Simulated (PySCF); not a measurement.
# NMR shielding calculation, with input and output: C2H9NOSi

C2H9NOSi, computed with GIAO PBE0/pcSseg-1 NMR shielding, non-relativistic, gas phase (PySCF 2.14.0).

The geometry comes from this level: GFN2-xTB. It belongs to a series of runs on one base structure; here: PBE0/pcSseg-1; conv 1e-06. Figures and captions count atoms from 1; the log counts them from 0 in places.

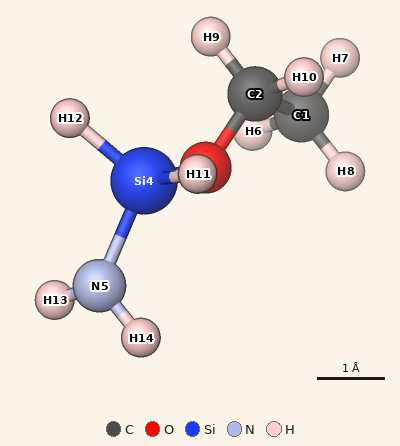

Figure 1. The structure as given in the input (ball-and-stick view, seen at a tilt; atoms are numbered from 1 in the order of the input). Bond lengths as drawn: C–C 1.52 Å, C–H 1.09 to 1.10 Å, C–O 1.40 Å, H–N 1.01 Å, H–Si 1.46 Å, N–Si 1.72 Å and O–Si 1.63 Å.

**Key numbers**

| quantity | value |
| --- | --- |
| outcome | converged |
| total energy | −500.751713 hartree |
| HOMO | −7.56 eV |
| LUMO | 1.22 eV |
| dipole moment | 1.11 D |
| isotropic shielding, C | 127.0 to 166.2 ppm |
| isotropic shielding, O | 275.2 ppm |
| isotropic shielding, Si | 385.9 ppm |
| isotropic shielding, N | 239.8 ppm |
| isotropic shielding, H | 27.0 to 30.8 ppm |
| hardware | 1 CPU thread, shared host |
| wall time | 46 s |
| peak memory | 0.76 GiB |

**Remarks**

Settings noted for this run: PBE0/pcSseg-1; conv 1e-06.

**Input**
```
{"job": {"kind": "nmr", "xc": "PBE0", "basis": "pcSseg-1", "pop": true, "scf": {"conv": 1e-06}}, "charge": 0, "multiplicity": 1}
C     -2.207213     0.719907    -0.138007
C     -1.163892    -0.169255     0.523216
O      0.080732     0.045354    -0.075650
Si     1.520176    -0.639780     0.248052
N      2.698074     0.016789    -0.815017
H     -2.272128     0.489120    -1.198293
H     -3.178749     0.560703     0.321922
H     -1.926454     1.764368    -0.028357
H     -1.444014    -1.225571     0.419014
H     -1.098926     0.054824     1.595934
H      1.948975    -0.324869     1.611277
H      1.474385    -2.081287     0.000641
H      2.622269    -0.197486    -1.796136
H      2.946087     0.986711    -0.705696
```

The first line tells a small driver script what to run in PySCF; the rest is the geometry in Å.

Launched with:
```bash
OMP_NUM_THREADS=1 python <driver script> task.json out
```

**Log**
```
final grid: 104896 points
cycle   1  E = -500.6425310629  dE =  4.259e-01  |g| = 7.586e-01  |ddm| = 3.139e+00
cycle   2  E = -500.5038410002  dE =  1.387e-01  |g| = 1.142e+00  |ddm| = 1.622e+00
cycle   3  E = -500.7494932846  dE = -2.457e-01  |g| = 1.058e-01  |ddm| = 1.143e+00
cycle   4  E = -500.7512545127  dE = -1.761e-03  |g| = 4.706e-02  |ddm| = 1.015e-01
cycle   5  E = -500.7516953372  dE = -4.408e-04  |g| = 8.906e-03  |ddm| = 3.550e-02
cycle   6  E = -500.7517105398  dE = -1.520e-05  |g| = 2.996e-03  |ddm| = 7.663e-03
cycle   7  E = -500.7517125788  dE = -2.039e-06  |g| = 2.685e-04  |ddm| = 2.170e-03
cycle   8  E = -500.7517125951  dE = -1.625e-08  |g| = 8.761e-05  |ddm| = 3.620e-04
converged SCF energy = -500.7517125951

GIAO shielding tensors (ppm)
atom      isotropic    diamagn.    paramagn.     s11        s22        s33       span
  0 C      166.159     247.011     -80.852    148.727    164.178    185.571     36.844
  1 C      126.957     242.560    -115.602    100.332    113.186    167.355     67.023
  2 O      275.243     402.617    -127.374    250.427    268.163    307.139     56.711
  3 Si     385.853     881.372    -495.520    343.790    392.118    421.650     77.860
  4 N      239.768     319.934     -80.166    224.305    233.946    261.053     36.748
  5 H       30.256      29.909       0.347     26.737     28.577     35.453      8.715
  6 H       30.774      27.981       2.794     26.969     27.822     37.532     10.562
  7 H       30.256      29.911       0.345     26.736     28.581     35.450      8.714
  8 H       27.802      30.321      -2.519     22.657     27.982     32.767     10.110
  9 H       27.804      30.324      -2.520     22.655     27.986     32.770     10.116
 10 H       27.038      30.336      -3.298     23.335     25.416     32.363      9.028
 11 H       27.038      30.335      -3.297     23.330     25.420     32.362      9.032
 12 H       30.765      32.052      -1.287     24.399     26.627     41.268     16.869
 13 H       30.762      32.047      -1.285     24.404     26.614     41.267     16.863
```

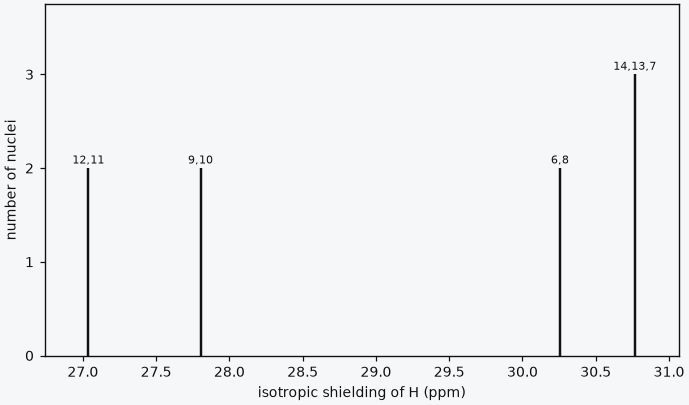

Figure 2. Isotropic shieldings of the hydrogen nuclei in this fixed geometry, labelled by atom number; shielding grows to the right, so chemical shift grows to the left. The least shielded is H12 (27.0 ppm), the most shielded H7 (30.8 ppm).

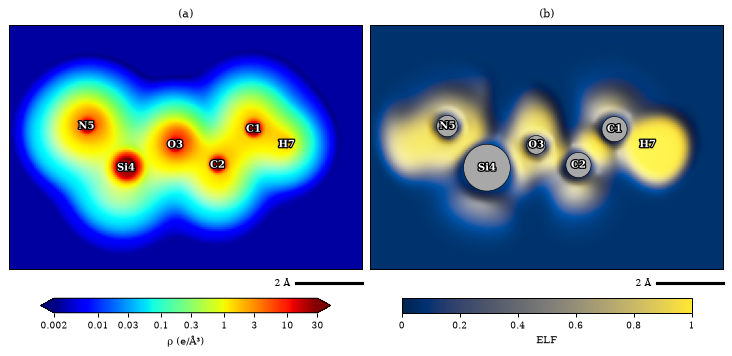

Figure 3. (a) electron density; (b) ELF on the plane of atoms C2, C1 and H7. Grey discs, where drawn, cover atomic cores. Atoms in the plane: C, O, Si, N and H. C–C (1.52 Å): ρ at the midpoint is about 1.7 e/Å³; the ELF peaks at about 0.95 between the atoms, which marks localised, shared-pair bonding. Si–N (1.72 Å): ρ at the midpoint is about 1.1 e/Å³; the ELF peaks at about 0.90 between the atoms, which marks a shared but strongly polarised pair. C–H (1.09 Å): ρ at the midpoint is about 2 e/Å³; the ELF climbs to about 1 towards the hydrogen, as it does in any bond to H; a covalent bond by its length.

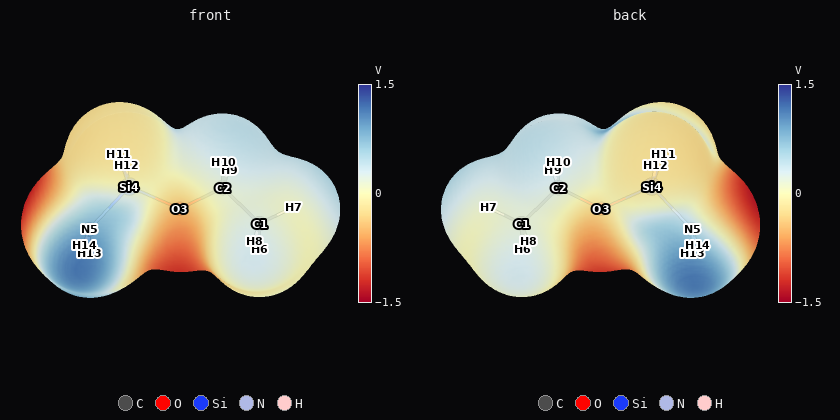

Figure 4. The molecular electrostatic potential painted on the density surface at 0.001 e/bohr³, seen face on and from behind; red is negative and blue positive. A positive charge is drawn to the negative regions and a negative charge to the positive ones. Its dipole moment is 1.11 D.

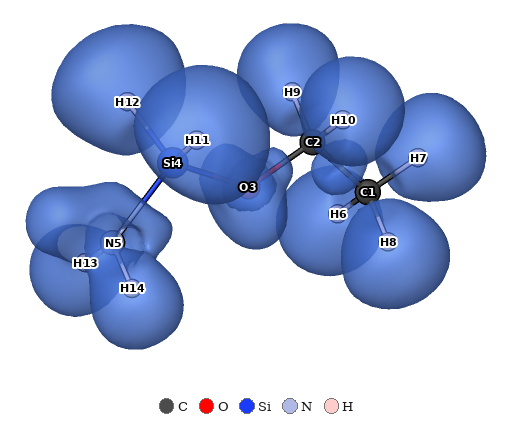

Figure 5. Isosurface of the ELF at 0.75 (blue), seen at a tilt. Core shells and regions of very low density are left out.

Hardware used: one thread of Intel Xeon at 2.5 GHz. The machine was shared with other jobs.
